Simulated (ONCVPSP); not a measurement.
# Pseudopotential generation for As: ONCV, PBE

Aim: build the potential from the settings below, then test how well it stands in for the atom: other configurations, scattering, ghost states and the plane-wave cutoff that it needs.

Method: ONCVPSP 4.0.1, PBE, scalar-relativistic.

### Step 1. The atom and the settings

The settings as typed:

```json
{"element": "arsenic (As, Z = 33)", "type": "optimised norm-conserving Vanderbilt (ONCV)", "frozen core": "[Ar]", "valence charge": "15", "reference configuration": "3d10 4s2 4p3", "partial waves": "4s: rc 1.50 bohr, ncon 4, nbas 9, qcut 3.4 1/bohr, 1 projector; 4p: rc 1.45 bohr, ncon 4, nbas 8, qcut 6.2 1/bohr, 3 projectors, debl 3.4 Ha; 3d: rc 1.05 bohr, ncon 4, nbas 9, qcut 14.6 1/bohr, 2 projectors, debl 3.2 Ha", "local potential": "polynomial inside 0.80 bohr (lpopt 5, dvloc0 0 Ha)", "core correction": "polynomial model core, fcfact 0.3"}
```

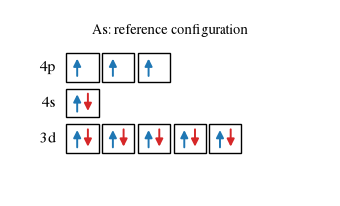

The outer shells as boxes. The arrows follow Hund's rule for the drawing; the calculation itself is spin-unpolarised.

An earlier all-electron run gives the scale for the radii.

All-electron outer shells of the reference configuration (PBE, scalar-relativistic, ld1.x):

```json
{"shell": "3s", "level (eV)": "-190.31", "outermost node (bohr)": "0.25", "outermost maximum (bohr)": "0.52"}
{"shell": "3p", "level (eV)": "-133.68", "outermost node (bohr)": "0.22", "outermost maximum (bohr)": "0.52"}
{"shell": "3d", "level (eV)": "-40.65", "outermost node (bohr)": "–", "outermost maximum (bohr)": "0.47"}
{"shell": "4s", "level (eV)": "-14.49", "outermost node (bohr)": "0.73", "outermost maximum (bohr)": "1.61"}
{"shell": "4p", "level (eV)": "-5.19", "outermost node (bohr)": "0.78", "outermost maximum (bohr)": "2.00"}
```

### Step 2. Generation

Input file As.dat:

```
# ATOM AND REFERENCE CONFIGURATION
# atsym  z   nc   nv     iexc    psfile
  As 33.00    5    3        4      upf
#
#   n    l    f
    1    0    2.00
    2    0    2.00
    2    1    6.00
    3    0    2.00
    3    1    6.00
    3    2   10.00
    4    0    2.00
    4    1    3.00
#
# PSEUDOPOTENTIAL AND OPTIMIZATION
# lmax
    2
#
#   l,   rc,      ep,       ncon, nbas, qcut
    0    1.50    0.00    4    9    3.40
    1    1.45    0.00    4    8    6.20
    2    1.05    0.00    4    9   14.60
#
# LOCAL POTENTIAL
# lloc, lpopt,  rc(5),   dvloc0
    4    5    0.80    0.00
#
# VANDERBILT-KLEINMAN-BYLANDER PROJECTORs
# l, nproj, debl
    0    1    2.50
    1    3    3.40
    2    2    3.20
#
# MODEL CORE CHARGE
# icmod, fcfact, rcfact
    1    0.30    0.00
#
# LOG DERIVATIVE ANALYSIS
# epsh1, epsh2, depsh
   -3.00    5.00    0.02
#
# OUTPUT GRID
# rlmax, drl
    6.00    0.01
#
# TEST CONFIGURATIONS
# ncnf
    4
# nvcnf
#   n    l    f
    3
    3    2   10.00
    4    0    2.00
    4    1    2.00
#
    3
    3    2   10.00
    4    0    2.00
    4    1    1.00
#
    3
    3    2   10.00
    4    0    2.00
    4    1    0.00
#
    3
    3    2    9.00
    4    0    2.00
    4    1    3.00
#
```

Command:

```bash
$ oncvpsp.x < As.dat > As.out
```

What the program wrote to As.out (without the consistency checks and plot data):

```text
ONCVPSP  (Optimized Norm-Conservinng Vanderbilt PSeudopotential)
scalar-relativistic version 4.0.1

#   n    l    f        energy (Ha)
    1    0    2.00    -4.3068475E+02
    2    0    2.00    -5.4637418E+01
    2    1    6.00    -4.7908348E+01
    3    0    2.00    -6.9936029E+00
    3    1    6.00    -4.9125576E+00
    3    2   10.00    -1.4936966E+00
    4    0    2.00    -5.3265325E-01
    4    1    3.00    -1.9091332E-01

Reference configufation results
  iterations    23
  all-electron total energy (Ha)   -2.26080651D+03

Begin loop to  construct optimized pseudo wave functions
and semi-local pseudopoentials for all angular momenta

Calculating optimized projector #   1

 for l=   0

    Fraction of norm inside rc  0.287642
    Optimizing pswf for qcut=   3.40 a_B^-1,  ecut=   5.80 Ha
    Residual kinetic energy error=  1.47D-02 Ha

    Energy error per electron        Cutoff
         Ha          eV             Ha
         0.01000     0.27211        6.57
         0.00100     0.02721       44.72
         0.00010     0.00272       99.37
         0.00001     0.00027      113.44

   Wellstate for l =  1  n =  6
     eigenvalue =   3.2091
     asymptotic potential =   3.7091
     half-point radius =  3.2173

   Wellstate for l =  1  n =  7
     eigenvalue =   6.6091
     asymptotic potential =   7.1091
     half-point radius =  2.9828

Calculating optimized projector #   1

 for l=   1

    Fraction of norm inside rc  0.119783
    Optimizing pswf for qcut=   6.21 a_B^-1,  ecut=  19.29 Ha
    Residual kinetic energy error=  3.13D-04 Ha

    Energy error per electron        Cutoff
         Ha          eV             Ha
         0.01000     0.27211        2.42
         0.00100     0.02721        8.40
         0.00010     0.00272       62.58
         0.00001     0.00027       98.86

Calculating optimized projector #   2

 for l=   1

    Fraction of norm inside rc  0.102804
    Optimizing pswf for qcut=   6.21 a_B^-1,  ecut=  19.29 Ha
    Residual kinetic energy error=  2.90D-02 Ha

    Energy error per electron        Cutoff
         Ha          eV             Ha
         0.01000     0.27211       44.79
         0.00100     0.02721      121.12
         0.00010     0.00272      139.12
         0.00001     0.00027      205.08

Calculating optimized projector #   3

 for l=   1

    Fraction of norm inside rc  0.066510
    Optimizing pswf for qcut=   6.21 a_B^-1,  ecut=  19.29 Ha
    Residual kinetic energy error=  2.19D-02 Ha

    Energy error per electron        Cutoff
         Ha          eV             Ha
         0.01000     0.27211       69.88
         0.00100     0.02721      160.40
         0.00010     0.00272      195.82
         0.00001     0.00027      271.27

   Wellstate for l =  2  n =  5
     eigenvalue =   1.7063
     asymptotic potential =   2.2063
     half-point radius =  3.5361

Calculating optimized projector #   1

 for l=   2

    Fraction of norm inside rc  0.869076
    Optimizing pswf for qcut=  14.62 a_B^-1,  ecut= 106.82 Ha
    Residual kinetic energy error=  1.71D-05 Ha

    Energy error per electron        Cutoff
         Ha          eV             Ha
         0.01000     0.27211       78.28
         0.00100     0.02721       90.35
         0.00010     0.00272       99.68
         0.00001     0.00027      129.13

Calculating optimized projector #   2

 for l=   2

    Fraction of norm inside rc  0.039419
    Optimizing pswf for qcut=  14.62 a_B^-1,  ecut= 106.82 Ha
    Residual kinetic energy error=  1.26D-05 Ha

    Energy error per electron        Cutoff
         Ha          eV             Ha
         0.01000     0.27211       68.91
         0.00100     0.02721       85.43
         0.00010     0.00272       97.28
         0.00001     0.00027      110.18

Construct Vanderbilt / Kleinmman-Bylander projectors

B matrix Hermiticity error, ll=   1
   1   2   -1.7447E-04
   1   3    3.2405E-04
   2   3    2.0946E-04

  Orthonormal projector coefficients -5.4390E+01  1.4654E+01  2.5605E+00

B matrix Hermiticity error, ll=   2
   1   2   -4.1320E-04

  Orthonormal projector coefficients -1.4350E+01 -4.6003E+00

Model core correction analysis
  based on d2Exc/dn_idn_j

d2excae - all-electron derivatives

   -3.588800D-02   -4.409471D-03   -1.900638D-03
   -5.351803D-03   -7.556618D-03   -2.953642D-03
   -2.545017D-03   -3.696768D-03   -1.482674D-03

d2excps - pseudofunction derivatives with no core correction

   -5.582766D-02   -5.048574D-03   -1.923462D-03
   -6.082465D-03   -8.867776D-03   -3.579342D-03
   -2.630469D-03   -4.395384D-03   -1.789753D-03

rms 2nd derivative error    6.676936E-03

Polynomial model core charge

d2excps - pseudofunction derivatives with core correction

   -4.456447D-02   -4.236553D-03   -1.633789D-03
   -5.178682D-03   -7.474141D-03   -2.983383D-03
   -2.277988D-03   -3.726620D-03   -1.498375D-03

rms 2nd derivative error    2.896209E-03

Pseudoatom total energy -108.679412

Diagnostic tests using Vanderbilt-Kleinman-Bylander pseudopotentials
  1 or more projectors used as specified by nproj input data

   l    rcore       rmatch      e in        delta e   norm test  slope test

   0   1.5009734   1.5465462  -0.5326533  -0.0000026   1.0000011   0.9999595

   1   1.4567435   1.5009734  -0.1909133   0.0000046   1.0000343   1.0000262
   1   1.4567435   1.5009734   3.2090867   0.0000195   1.0003245   1.0003245
   1   1.4567435   1.5009734   6.6090867   0.0000602   1.0003891   1.0003891

   2   1.0546106   1.0866308  -1.4936966  -0.0000194   1.0002270   1.0002573
   2   1.0546106   1.0866308   1.7063034   0.0000706   1.0004040   1.0004040

 Testing for bound ghosts
   n   l    E NL Schr. Eq   E Basis Diag.   E Cutoff

       0                       -7.360442    115.51  WARNING - GHOST(-)
   1   0       -0.532656       -0.522279    115.51

       1                       -3.931970    184.82  WARNING - GHOST(-)
   2   1       -0.190909       -0.138084    184.82

   3   2       -1.493716       -1.493107    399.14

 Testing for highly-localized positive-energy ghosts
       l    <radius>/rc     E Basis Diag.   E Cutoff

       1        0.820961       18.650234    184.82  WARNING - GHOST(+)

       1        0.434913       84.190732    184.82  WARNING - GHOST(+)

Test configuration 0

   n   l     f        eae           eps        diff
   1   0  2.0000 -430.68474654
   2   0  2.0000  -54.63741766
   2   1  6.0000  -47.90834793
   3   0  2.0000   -6.99360286
   3   1  6.0000   -4.91255763
   3   2 10.0000   -1.49369658   -1.49371600   -1.94D-05
   4   0  2.0000   -0.53265325   -0.53265588   -2.63D-06
   4   1  3.0000   -0.19091332   -0.19090874    4.58D-06

    Total energies and differences
      AE_ref= -2.26080651D+03  AE_tst= -2.26080651D+03  dif=  0.00D+00
      PS_ref= -1.08679412D+02  PS_tst= -1.08679412D+02  dif= -1.24D-12
      PSP excitation error=  1.24D-12

Test configuration 1

   n   l     f        eae           eps        diff
   1   0  2.0000 -431.04793338
   2   0  2.0000  -54.99773572
   2   1  6.0000  -48.26903610
   3   0  2.0000   -7.35274464
   3   1  6.0000   -5.27167127
   3   2 10.0000   -1.85213267   -1.84998448    2.15D-03
   4   0  2.0000   -0.85830378   -0.85826734    3.64D-05
   4   1  2.0000   -0.49022998   -0.49021529    1.47D-05

    Total energies and differences
      AE_ref= -2.26080651D+03  AE_tst= -2.26047028D+03  dif=  3.36D-01
      PS_ref= -1.08679412D+02  PS_tst= -1.08343143D+02  dif=  3.36D-01
      PSP excitation error= -4.08D-05

Test configuration 2

   n   l     f        eae           eps        diff
   1   0  2.0000 -431.48242963
   2   0  2.0000  -55.42607330
   2   1  6.0000  -48.69813149
   3   0  2.0000   -7.77848885
   3   1  6.0000   -5.69728781
   3   2 10.0000   -2.27619489   -2.27017940    6.02D-03
   4   0  2.0000   -1.22918273   -1.22908928    9.34D-05
   4   1  1.0000   -0.83306953   -0.83299492    7.46D-05

    Total energies and differences
      AE_ref= -2.26080651D+03  AE_tst= -2.25981179D+03  dif=  9.95D-01
      PS_ref= -1.08679412D+02  PS_tst= -1.07684597D+02  dif=  9.95D-01
      PSP excitation error= -9.84D-05

Test configuration 3

   n   l     f        eae           eps        diff
   1   0  2.0000 -431.97662462
   2   0  2.0000  -55.91023323
   2   1  6.0000  -49.18349980
   3   0  2.0000   -8.25834629
   3   1  6.0000   -6.17686237
   3   2 10.0000   -2.75313011   -2.74144621    1.17D-02
   4   0  2.0000   -1.63281311   -1.63264728    1.66D-04

    Total energies and differences
      AE_ref= -2.26080651D+03  AE_tst= -2.25879371D+03  dif=  2.01D+00
      PS_ref= -1.08679412D+02  PS_tst= -1.06666518D+02  dif=  2.01D+00
      PSP excitation error= -9.60D-05

Test configuration 4

   n   l     f        eae           eps        diff
   1   0  2.0000 -431.54171459
   2   0  2.0000  -55.54168771
   2   1  6.0000  -48.80894254
   3   0  2.0000   -7.79203305
   3   1  6.0000   -5.70204567
   3   2  9.0000   -2.26515239   -2.28810795   -2.30D-02
   4   0  2.0000   -0.96122768   -0.95980676    1.42D-03
   4   1  3.0000   -0.55929211   -0.55595769    3.33D-03

    Total energies and differences
      AE_ref= -2.26080651D+03  AE_tst= -2.25893856D+03  dif=  1.87D+00
      PS_ref= -1.08679412D+02  PS_tst= -1.06799529D+02  dif=  1.88D+00
      PSP excitation error= -1.19D-02
```

Wall time 3.8 s (1 thread of Intel Xeon 6975P-C, shared host).

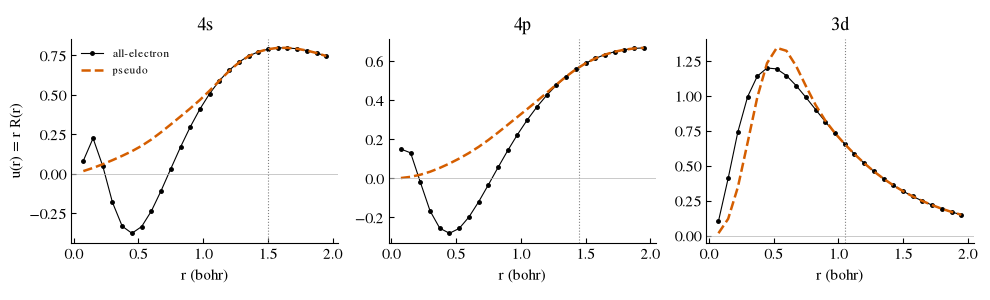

All-electron and pseudo partial waves (4s, 4p, 3d), with the matching radii dotted. The curves join 26 sampled radii, too few to resolve the innermost nodes.

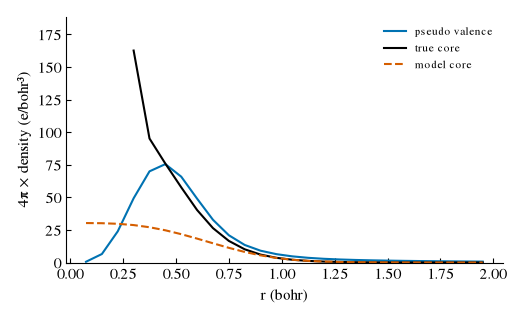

Valence density, true core and model core. The true core is left out near the nucleus, where the program caps it.

### Step 3. Transferability, from the output's test configurations

Energies count from the reference configuration 3d10 4s2 4p3; the error is all-electron less pseudo.

```tsv
valence configuration	charge	ΔE all-electron (eV)	error AE − PS (meV)
3d10 4s2 4p2	+1	9.149	-1.1
3d10 4s2 4p1	+2	27.068	-2.7
3d10 4s2 4p0	+3	54.771	-2.6
3d9 4s2 4p3	+1	50.830	-324
```

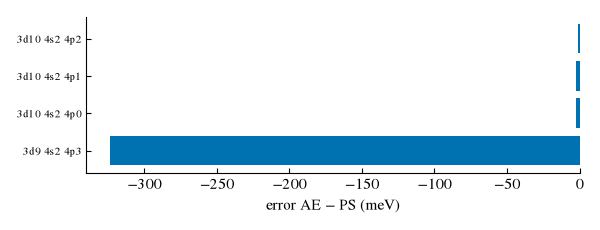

Error of the potential in each test configuration.

### Step 4. Does it scatter like the atom?

Taken from the files of the generation run. The phase is arctan(r·R′/R) of the radial function R, unwrapped, with energies in Ha. A pole is an energy at which the radial function vanishes at the test radius. The pseudo phase is shifted by a multiple of π to meet the all-electron one at the reference energy. Levels narrower than the energy grid can be missing from the poles. The last column is the largest difference on the grid between −0.5 and +0.5 Ha.

| channel | radius (bohr) | reference (Ha) | poles AE | poles PS | window around the reference with phases within 0.05 rad (Ha) | largest difference near zero (rad) |
| --- | --- | --- | --- | --- | --- | --- |
| s | 1.52 | -0.53 | 3.35 | 2.65 | below 2.7 | 0.007 |
| p | 1.47 | -0.19 | 4.86 | 4.86 | the whole range | 0.000 |
| d | 1.07 | -1.49 | -0.46 | -0.46 | the whole range | 0.000 |

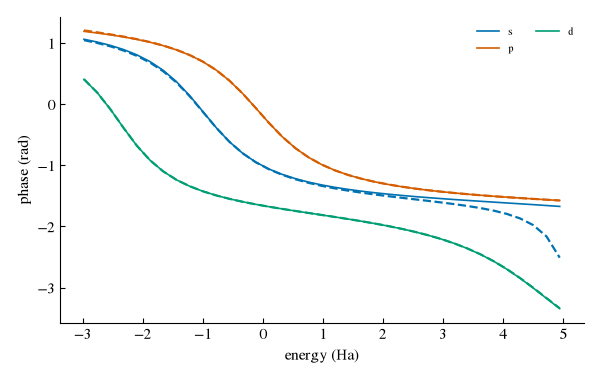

Phases by channel: all-electron solid, pseudo dashed.

### Step 5. Plane-wave cutoff and ghosts

Read off the output, the cutoffs (Ha) at which the residual kinetic energy of the hardest occupied pseudo-wave falls to 1 and 0.1 mHa per electron: 90 Ha and 100 Ha.

The program's own ghost test: GHOST(-) flagged for s at -200.3 eV, p at -107.0 eV; GHOST(+) flagged for p at 507.5 eV, p at 2290.9 eV.

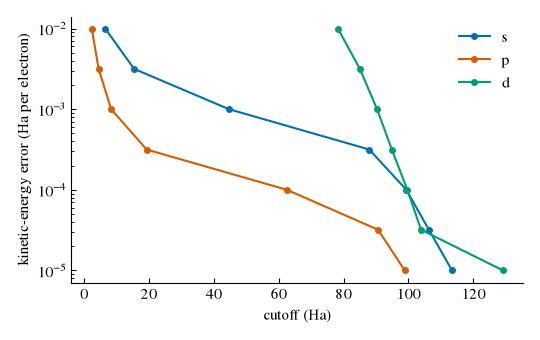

Convergence profile of the first projector's wave in each channel.

### Step 6. Summary of results

| quantity | value |
| --- | --- |
| cutoffs for 1 and 0.1 mHa per electron, occupied waves | 90 Ha and 100 Ha |
| bound ghosts | s at -200.29 eV, p at -106.99 eV |
| GHOST(+) flags | p at 507 eV, p at 2291 eV |
| largest test error (AE − PS) | -324 meV, for 3d9 4s2 4p3 |
| largest phase difference near zero energy, channels read | 0.007 rad |
| rms error of d²Exc/dn², without and with the model core | 6.68 and 2.90 mHa |

**Reading.** It has a bound ghost (s, p), a state that the atom doesn't have, and that rules the file out. Close by lies the frozen 3s level (-190.3 eV). By total energies transferability is poor: the largest error is 324 meV on 50.8 eV, for 3d9 4s2 4p3. That test lies far up in energy; among those under 40 eV, nearer to bonding, the largest error is 2.7 meV. It counts as very hard, with 90 Ha needed at the looser tolerance. At the looser tolerance the 3d wave is the slowest; 4s needs 45 Ha. Near zero energy the phases of the channels with partial waves agree within 0.007 rad. The program also flags highly localised states, GHOST(+) (p). These are tests on the free atom; a crystal test is still owed.
